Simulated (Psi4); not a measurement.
# CH4NO (charge +1): energy and gradient calculation

- system: CH4NO, charge +1
- method: M06-2X/aug-cc-pVDZ, RKS (Psi4 1.11)

The geometry is that of the parent species in another charge or spin state. The geometry comes from this level: GFN2-xTB.

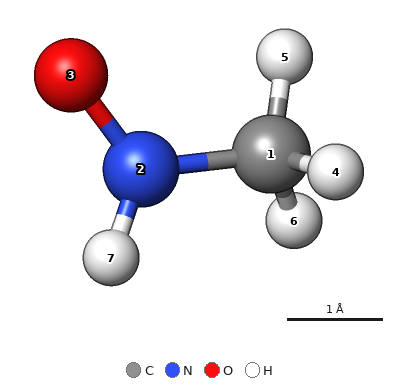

Fig. 1: The input geometry (ball-and-stick view, seen at a tilt; atoms are numbered from 1 in the order of the input). Bond lengths as drawn: C–H 1.09 to 1.10 Å, C–N 1.43 Å, H–N 1.02 Å and N–O 1.27 Å.

**Results in brief**

| quantity | value |
| --- | --- |
| outcome | converged |
| total energy | −170.028466 hartree |
| basis functions | 105 |
| largest force | 7.034 eV/Å |
| HOMO | −18.61 eV |
| LUMO | −10.29 eV |
| hardware | 1 thread of AMD EPYC (Zen 5), 64 GiB of memory available, shared host |
| wall time | 49 s |
| peak memory | 0.71 GiB |

**Input file (ch4no.py)**
```python
import psi4

psi4.set_memory('1600 MB')
psi4.set_num_threads(1)
psi4.set_output_file('psi4.out', False)

m = psi4.geometry("""
1 1
C      0.325120     0.313760    -0.429440
N     -0.331860    -0.473290     0.571570
O     -1.506630    -0.939540     0.409460
H      0.223300     1.385940    -0.226040
H     -0.134590     0.093780    -1.391340
H      1.386710     0.063100    -0.455700
H      0.037950    -0.443760     1.521490
symmetry c1
""")

psi4.set_options({
    'basis': 'aug-cc-pVDZ',
    'reference': 'rks',
    'puream': True,
    'e_convergence': 1e-09,
    'd_convergence': 1e-08,
    'scf_type': 'pk',
    'dft_radial_points': 99,
    'dft_spherical_points': 590,
})

result, w = psi4.gradient('m06-2x', return_wfn=True)
psi4.oeprop(w, 'LOWDIN_CHARGES', 'MAYER_INDICES', 'DIPOLE', title='M06-2X')
print('gradient / Eh bohr^-1')
print(result.np.round(6))
print(f'energy = {w.energy():.10f} Eh')
for k, v in sorted(psi4.core.scalar_variables().items()):
    print(f'{k:45s} {v:18.10f}')
```

Launched with:
```bash
python ch4no.py
```

**Log**
```
Psi4 1.11 release

gradient() will perform analytic gradient computation.

   => Loading Basis Set <=

    Name: AUG-CC-PVDZ
    Role: ORBITAL
    Keyword: BASIS

         ---------------------------------------------------------
                                   SCF
                              RKS Reference
                        1 Threads,   1525 MiB Core
         ---------------------------------------------------------

  ==> Geometry <==

    Molecular point group: c1
    Full point group: C1

    Geometry (in Angstrom), charge = 1, multiplicity = 1:

       Center              X                  Y                   Z               Mass
    ------------   -----------------  -----------------  -----------------  -----------------
         C            0.831728440303     0.678366911208    -0.621574807618    12.000000000000
         N            0.174748440303    -0.108683088792     0.379435192382    14.003074004430
         O           -1.000021559697    -0.574933088792     0.217325192382    15.994914619570
         H            0.729908440303     1.750546911208    -0.418174807618     1.007825032230
         H            0.372018440303     0.458386911208    -1.583474807618     1.007825032230
         H            1.893318440303     0.427706911208    -0.647834807618     1.007825032230
         H            0.544558440303    -0.079153088792     1.329355192382     1.007825032230

  Running in c1 symmetry.

  Rotational constants: A =      1.80975  B =      0.34823  C =      0.30953 [cm^-1]
  Rotational constants: A =  54254.91075  B =  10439.72650  C =   9279.51368 [MHz]
  Nuclear repulsion =   76.794418465859195

  Charge       = 1
  Multiplicity = 1
  Electrons    = 24
  Nalpha       = 12
  Nbeta        = 12

  ==> Algorithm <==

  SCF Algorithm Type is PK.
  DIIS enabled.
  MOM disabled.
  Fractional occupation disabled.
  Guess Type is SAD.
  Energy threshold   = 1.00e-09
  Density threshold  = 1.00e-08
  Integral threshold = 1.00e-12

  ==> Primary Basis <==

  Basis Set: AUG-CC-PVDZ
    Blend: AUG-CC-PVDZ
    Number of shells: 47
    Number of basis functions: 105
    Number of Cartesian functions: 111
    Spherical Harmonics?: true
    Max angular momentum: 2

  ==> DFT Potential <==

   => LibXC <=

    Version 7.1.2

   => Composite Functional: M06-2X <=

    Deriv               =              1
    GGA                 =           TRUE
    Meta                =           TRUE

    Exchange Hybrid     =           TRUE
    MP2 Hybrid          =          FALSE

   => Exchange Functionals <=

    1.0000   XC_HYB_MGGA_X_M06_2X

   => Exact (HF) Exchange <=

    0.5400               HF

   => Correlation Functionals <=

    1.0000   XC_MGGA_C_M06_2X

   => LibXC Density Thresholds  <==

    XC_MGGA_C_M06_2X:  1.00E-12
    XC_HYB_MGGA_X_M06_2X:  1.00E-15

   => Molecular Quadrature <=

    Radial Scheme          =       TREUTLER
    Pruning Scheme         =           NONE
    Nuclear Scheme         =       TREUTLER

    Blocking Scheme        =         OCTREE
    BS radius alpha        =              1
    Pruning alpha          =              1
    Radial Points          =             99
    Spherical Points       =            590
    Total Points           =         392728
    Total Blocks           =           2848
    Max Points             =            256
    Max Functions          =            105
    Weights Tolerance      =       1.00E-15

  ==> Integral Setup <==

  Using in-core PK algorithm.
   Calculation information:
      Number of atoms:                   7
      Number of AO shells:              47
      Number of primitives:            103
      Number of atomic orbitals:       111
      Number of basis functions:       105

      Integral cutoff                 1.00e-12
      Number of threads:                 1

  Performing in-core PK
  Using 30974790 doubles for integral storage.
  We computed 636707 shell quartets total.
  Whereas there are 636756 unique shell quartets.

  ==> DiskJK: Disk-Based J/K Matrices <==

    J tasked:                  Yes
    K tasked:                  Yes
    wK tasked:                  No
    Memory [MiB]:              927
    Schwarz Cutoff:          1E-12

  Cached 7.2% of DFT collocation blocks in 0.211 [GiB].

  Minimum eigenvalue in the overlap matrix is 3.6630152874E-04.
  Reciprocal condition number of the overlap matrix is 3.5735236253E-05.
    Using symmetric orthogonalization.

  ==> Pre-Iterations <==

  SCF Guess: Superposition of Atomic Densities via on-the-fly atomic UHF (no occupation information).

   -------------------------
    Irrep   Nso     Nmo
   -------------------------
     A        105     105
   -------------------------
    Total     105     105
   -------------------------

  ==> Iterations <==

                        Total Energy        Delta E     RMS |[F,P]|

   @RKS iter SAD:  -169.82457492677042   -1.69825e+02   0.00000e+00
   @RKS iter   1:  -169.93003087142691   -1.05456e-01   4.31163e-03 DIIS/ADIIS
   @RKS iter   2:  -169.95763049008585   -2.75996e-02   3.77745e-03 DIIS/ADIIS
   @RKS iter   3:  -170.02411100958744   -6.64805e-02   1.00604e-03 DIIS/ADIIS
   @RKS iter   4:  -170.02706441965583   -2.95341e-03   5.61480e-04 DIIS/ADIIS
   @RKS iter   5:  -170.02841786340437   -1.35344e-03   8.04195e-05 DIIS
   @RKS iter   6:  -170.02846041825390   -4.25548e-05   1.98318e-05 DIIS
   @RKS iter   7:  -170.02846444061541   -4.02236e-06   5.93575e-06 DIIS
   @RKS iter   8:  -170.02846547019354   -1.02958e-06   2.61975e-06 DIIS
   @RKS iter   9:  -170.02846580949009   -3.39297e-07   1.25580e-06 DIIS
   @RKS iter  10:  -170.02846590570297   -9.62129e-08   5.28826e-07 DIIS
   @RKS iter  11:  -170.02846591504453   -9.34156e-09   7.27407e-08 DIIS
   @RKS iter  12:  -170.02846591517661   -1.32076e-10   3.18604e-08 DIIS
   @RKS iter  13:  -170.02846591518281   -6.19593e-12   5.27583e-09 DIIS
  Energy and wave function converged.

  ==> Post-Iterations <==

   Electrons on quadrature grid:
      Ntotal   =   23.9999998791 ; deviation = -1.209e-07

    Orbital Energies [Eh]
    ---------------------

    Doubly Occupied:

       1A    -20.042479     2A    -15.250684     3A    -10.847406
       4A     -1.571603     5A     -1.251362     6A     -1.062580
       7A     -0.923201     8A     -0.863548     9A     -0.847063
      10A     -0.732391    11A     -0.717012    12A     -0.684067

    Virtual:

      13A     -0.378041    14A     -0.182432    15A     -0.142393
      16A     -0.122682    17A     -0.119882    18A     -0.105875
      19A     -0.090477    20A     -0.063215    21A     -0.058006
      22A     -0.052038    23A     -0.042608    24A     -0.019998
      25A     -0.015055    26A      0.000767    27A      0.008505
      28A      0.019491    29A      0.024167    30A      0.043052
      31A      0.043698    32A      0.054759    33A      0.086798
      34A      0.121697    35A      0.130437    36A      0.148458
      37A      0.166211    38A      0.183595    39A      0.195518
      40A      0.221400    41A      0.236178    42A      0.243772
      43A      0.261541    44A      0.293810    45A      0.294853
      46A      0.302110    47A      0.311634    48A      0.349975
      49A      0.364925    50A      0.383394    51A      0.403395
      52A      0.419672    53A      0.441813    54A      0.489790
      55A      0.524353    56A      0.537631    57A      0.632389
      58A      0.639721    59A      0.673828    60A      0.716410
      61A      0.727842    62A      0.772880    63A      0.782570
      64A      0.821029    65A      0.848276    66A      0.913708
      67A      0.948252    68A      0.986578    69A      1.055415
      70A      1.121841    71A      1.163502    72A      1.224117
      73A      1.250213    74A      1.277443    75A      1.367654
      76A      1.424270    77A      1.493698    78A      1.513544
      79A      1.568781    80A      1.590802    81A      1.643532
      82A      1.689549    83A      1.716879    84A      1.771749
      85A      1.835469    86A      1.861912    87A      1.898185
      88A      1.947380    89A      1.979453    90A      2.080247
      91A      2.097307    92A      2.173549    93A      2.220705
      94A      2.308814    95A      2.336836    96A      2.385395
      97A      2.425982    98A      2.522583    99A      2.676726
     100A      2.980779   101A      3.022634   102A      3.146516
     103A      3.192652   104A      3.327640   105A      3.417454

    Final Occupation by Irrep:
              A
    DOCC [    12 ]
    NA   [    12 ]
    NB   [    12 ]

  @RKS Final Energy:  -170.02846591518281

   => Energetics <=

    Nuclear Repulsion Energy =             76.7944184658591951
    One-Electron Energy =                -375.3421626167489649
    Two-Electron Energy =                 139.0726716033004493
    DFT Exchange-Correlation Energy =     -10.5533933675934648
    Empirical Dispersion Energy =           0.0000000000000000
    VV10 Nonlocal Energy =                  0.0000000000000000
    Total Energy =                       -170.0284659151828066

Computation Completed

Properties will be evaluated at   0.000000,   0.000000,   0.000000 [a0]

Properties computed using the SCF density matrix

 Multipole Moments:

 ------------------------------------------------------------------------------------
     Multipole            Electronic (a.u.)      Nuclear  (a.u.)        Total (a.u.)
 ------------------------------------------------------------------------------------

 L = 1.  Multiply by 2.5417464519 to convert [e a0] to [Debye]
 Dipole X            :         -2.1325665            3.3131453            1.1805788
 Dipole Y            :         -1.7669407            2.3951197            0.6281790
 Dipole Z            :          1.5090735           -1.2376387            0.2714348
 Magnitude           :                                                    1.3645702

 ------------------------------------------------------------------------------------

	total time  =         39 seconds =       0.65 minutes

         ------------------------------------------------------------
                                   SCF GRAD
         ------------------------------------------------------------

  ==> Geometry <==

    Molecular point group: c1
    Full point group: C1

    Geometry (in Angstrom), charge = 1, multiplicity = 1:

       Center              X                  Y                   Z               Mass
    ------------   -----------------  -----------------  -----------------  -----------------
         C            0.831728440303     0.678366911208    -0.621574807618    12.000000000000
         N            0.174748440303    -0.108683088792     0.379435192382    14.003074004430
         O           -1.000021559697    -0.574933088792     0.217325192382    15.994914619570
         H            0.729908440303     1.750546911208    -0.418174807618     1.007825032230
         H            0.372018440303     0.458386911208    -1.583474807618     1.007825032230
         H            1.893318440303     0.427706911208    -0.647834807618     1.007825032230
         H            0.544558440303    -0.079153088792     1.329355192382     1.007825032230

  Nuclear repulsion =   76.794418465859195

  ==> Basis Set <==

  Basis Set: AUG-CC-PVDZ
    Blend: AUG-CC-PVDZ
    Number of shells: 47
    Number of basis functions: 105
    Number of Cartesian functions: 111
    Spherical Harmonics?: true
    Max angular momentum: 2

  ==> DirectJKGrad: Integral-Direct SCF Gradients <==

    Gradient:                    1
    J tasked:                  Yes
    K tasked:                  Yes
    wK tasked:                  No
    Integrals threads:           1
    Schwarz Cutoff:          1E-12

  ==> DFT Potential <==

   => LibXC <=

    Version 7.1.2

   => Composite Functional: M06-2X <=

    Deriv               =              1
    GGA                 =           TRUE
    Meta                =           TRUE

    Exchange Hybrid     =           TRUE
    MP2 Hybrid          =          FALSE

   => Exchange Functionals <=

    1.0000   XC_HYB_MGGA_X_M06_2X

   => Exact (HF) Exchange <=

    0.5400               HF

   => Correlation Functionals <=

    1.0000   XC_MGGA_C_M06_2X

   => LibXC Density Thresholds  <==

    XC_MGGA_C_M06_2X:  1.00E-12
    XC_HYB_MGGA_X_M06_2X:  1.00E-15

   => Molecular Quadrature <=

    Radial Scheme          =       TREUTLER
    Pruning Scheme         =           NONE
    Nuclear Scheme         =       TREUTLER

    Blocking Scheme        =         OCTREE
    BS radius alpha        =              1
    Pruning alpha          =              1
    Radial Points          =             99
    Spherical Points       =            590
    Total Points           =         392728
    Total Blocks           =           2848
    Max Points             =            256
    Max Functions          =            105
    Weights Tolerance      =       1.00E-15

  -Total Gradient:
     Atom            X                  Y                   Z
    ------   -----------------  -----------------  -----------------
       1       -0.004738090828     0.012026317953     0.024704787041
       2        0.133742330783     0.015056979718     0.024472176217
       3       -0.127278983249    -0.039919118216    -0.018771600528
       4        0.003354113379    -0.003453536168    -0.010869538850
       5        0.003831288819     0.001023045909     0.002975890677
       6       -0.005579968580     0.001633293339    -0.005045340975
       7       -0.003337463043     0.013645603172    -0.017450950893

	total time  =          8 seconds =       0.13 minutes

Properties will be evaluated at   0.000000,   0.000000,   0.000000 [a0]

Properties computed using the M06-2X density matrix

 Multipole Moments:

 ------------------------------------------------------------------------------------
     Multipole            Electronic (a.u.)      Nuclear  (a.u.)        Total (a.u.)
 ------------------------------------------------------------------------------------

 L = 1.  Multiply by 2.5417464519 to convert [e a0] to [Debye]
 Dipole X            :         -2.1325665            3.3131453            1.1805788
 Dipole Y            :         -1.7669407            2.3951197            0.6281790
 Dipole Z            :          1.5090735           -1.2376387            0.2714348
 Magnitude           :                                                    1.3645702

 ------------------------------------------------------------------------------------
  Lowdin Charges: (a.u.)
   Center  Symbol    Alpha    Beta     Spin     Total
       1     C     2.85328  2.85328  0.00000  0.29345
       2     N     3.42001  3.42001  0.00000  0.15997
       3     O     3.83410  3.83410  0.00000  0.33179
       4     H     0.47272  0.47272  0.00000  0.05456
       5     H     0.48405  0.48405  0.00000  0.03189
       6     H     0.48104  0.48104  0.00000  0.03793
       7     H     0.45480  0.45480  0.00000  0.09041

  Total alpha = 12.00000, Total beta = 12.00000, Total charge =  1.00000

  Mayer Bond Indices:

  Irrep: 1 Size: 7 x 7

                 1                   2                   3                   4                   5

    1     0.00000000000000     0.87715401771366    -0.00266123952375     0.83962555943529     0.95938605791452
    2     0.87715401771366     0.00000000000000     1.60882011833834     0.08532727895870     0.00258158955554
    3    -0.00266123952375     1.60882011833834     0.00000000000000     0.04958087509665     0.00515489236582
    4     0.83962555943529     0.08532727895870     0.04958087509665     0.00000000000000    -0.06514336615278
    5     0.95938605791452     0.00258158955554     0.00515489236582    -0.06514336615278     0.00000000000000
    6     0.87516082807585     0.05708542715849     0.02421562192874    -0.05462781449925    -0.08521313349830
    7    -0.04246749522119     1.00273011954780    -0.02749037085732    -0.00006132525984     0.00099744662189

                 6                   7

    1     0.87516082807585    -0.04246749522119
    2     0.05708542715849     1.00273011954780
    3     0.02421562192874    -0.02749037085732
    4    -0.05462781449925    -0.00006132525984
    5    -0.08521313349830     0.00099744662189
    6     0.00000000000000     0.00544788442755
    7     0.00544788442755     0.00000000000000

  Atomic Valences:

 #  #
 Irrep: 1
      1:    3.506197728394372
      2:    3.633698551272525
      3:    1.657619897348470
      4:    0.854701207578764
      5:    0.817763486806682
      6:    0.822068813593073
      7:    0.939156259258884
```

**Standard output**
```
gradient / Eh bohr^-1
[[-0.004738  0.012026  0.024705]
 [ 0.133742  0.015057  0.024472]
 [-0.127279 -0.039919 -0.018772]
 [ 0.003354 -0.003454 -0.01087 ]
 [ 0.003831  0.001023  0.002976]
 [-0.00558   0.001633 -0.005045]
 [-0.003337  0.013646 -0.017451]]
energy = -170.0284659152 Eh
CURRENT ENERGY                                   -170.0284659152
CURRENT REFERENCE ENERGY                         -170.0284659152
DD SOLVATION ENERGY                                 0.0000000000
DFT FUNCTIONAL TOTAL ENERGY                      -170.0284659152
DFT TOTAL ENERGY                                 -170.0284659152
DFT VV10 ENERGY                                     0.0000000000
DFT XC ENERGY                                     -10.5533933676
GRID ELECTRONS ALPHA                               11.9999999396
GRID ELECTRONS BETA                                11.9999999396
GRID ELECTRONS TOTAL                               23.9999998791
NUCLEAR REPULSION ENERGY                           76.7944184659
ONE-ELECTRON ENERGY                              -375.3421626167
PCM POLARIZATION ENERGY                             0.0000000000
PE ENERGY                                           0.0000000000
SCF ITERATION ENERGY                             -170.0284659152
SCF ITERATIONS                                     13.0000000000
SCF TOTAL ENERGY                                 -170.0284659152
TWO-ELECTRON ENERGY                               139.0726716033
XC GRID RADIAL POINTS                              99.0000000000
XC GRID SPHERICAL POINTS                          590.0000000000
XC GRID TOTAL POINTS                           392728.0000000000
```

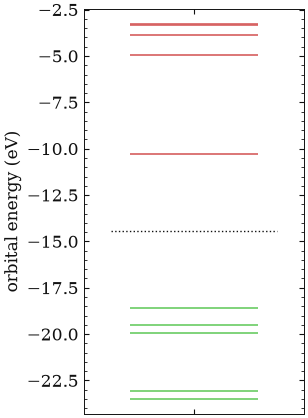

Fig. 2: Orbital energies near the frontier; the dotted line parts filled from empty levels, and levels within 0.02 eV of each other stand side by side. Highest filled −18.61 eV, lowest empty −10.29 eV, 8.32 eV apart.
